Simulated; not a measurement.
**Zn2Sb: one candidate structure**

Where does Zn2Sb go from the start given, marcasite type (Pnnm, No. 58)?

Program: an electronic-structure code. Level of theory: DFT PBE, scalar-relativistic, plane waves, PAW. These are calculated values, not measurements.

## (1) The starting structure

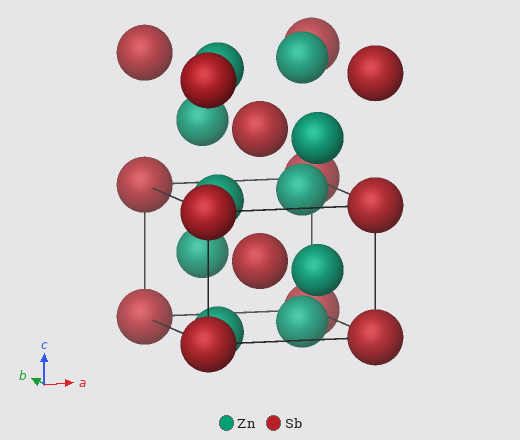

Start, viewed slightly off an axis; zinc teal, antimony red. 1×1×2 cells are drawn. Atoms on the faces are drawn again on the opposite ones.

Coordinates:

```
CELL_PARAMETERS angstrom
4.79114 0.00000 0.00000
0.00000 5.84755 0.00000
0.00000 0.00000 3.65044
ATOMIC_POSITIONS crystal
Zn 0.20040 0.37870 0.00000
Zn 0.79960 0.62130 0.00000
Zn 0.70040 0.12130 0.50000
Zn 0.29960 0.87870 0.50000
Sb 0.00000 0.00000 0.00000
Sb 0.50000 0.50000 0.50000
```

## (2) Quick check of gap, pressure and forces

Contents of input.yaml:

```yaml
crystal:
  lattice:
    - [4.791143432, 0.0, 0.0]
    - [0.0, 5.8475535844, 0.0]
    - [0.0, 0.0, 3.6504360613]
  atoms:
    - { symbol: Zn, position: [0.2004, 0.3787, 0.0] }
    - { symbol: Zn, position: [0.7996, 0.6213, 0.0] }
    - { symbol: Zn, position: [0.7004, 0.1213, 0.5] }
    - { symbol: Zn, position: [0.2996, 0.8787, 0.5] }
    - { symbol: Sb, position: [0.0, 0.0, 0.0] }
    - { symbol: Sb, position: [0.5, 0.5, 0.5] }
basis:
  ecutwfc: 420
kpoints:
  mp_grid: { grid: [4, 4, 6] }
hamiltonian:
  xc: pbe
scf:
  occupations: { method: gaussian, width: 0.1 }
  lower_state_search: "off"
output:
  forces: true
  stress: true
  eigenvalues: true
```

On the command line:

```sh
$ dft run input.yaml --threads 1 --pin off --max-ram 2560MiB --backend cpu --events-out ev --progress --plain --runs-dir out
```

Output, cut to the lines that bear on the results:

```text
[...]
SCF converged after 8 iterations
Free energy (F): -26240.400615 eV
[...]
E sigma→0 (E₀):  -26240.396376 eV
Entropy (-TS):   -0.008476 eV (-1.413 meV/atom)
Fermi energy:    13.108041 eV
[...]
--- Forces (eV/Å), atoms counted from 1 ---
  atom   1  Zn    -0.94580484     0.29812560     0.00000000
  atom   2  Zn     0.94580484    -0.29812560     0.00000000
  atom   3  Zn    -0.94580484    -0.29812560     0.00000000
  atom   4  Zn     0.94580484     0.29812560     0.00000000
  atom   5  Sb    -0.00000000     0.00000000     0.00000000
  atom   6  Sb     0.00000000     0.00000000     0.00000000
[...]
--- Stress (GPa, compression-positive) ---
       34.154936       0.000000       0.000000
        0.000000      37.467939       0.000000
        0.000000       0.000000      43.781824
  P = ⅓ Tr σ = 38.4682 GPa (384.682 kbar)
--- Band table (eV; the first three rows and the last of 36) ---
[...]
```

It took 5.8 s on 1 thread of Intel Xeon 6975P-C (Granite Rapids), shared host; peak memory 0.49 GiB.

From the probe: pressure 38.5 GPa, largest force 0.99 eV/Å, gap on this mesh none (metal). With stress or forces this large, a rough relaxation on a coarse mesh goes ahead of the careful one.

[end of part 1 of 3]
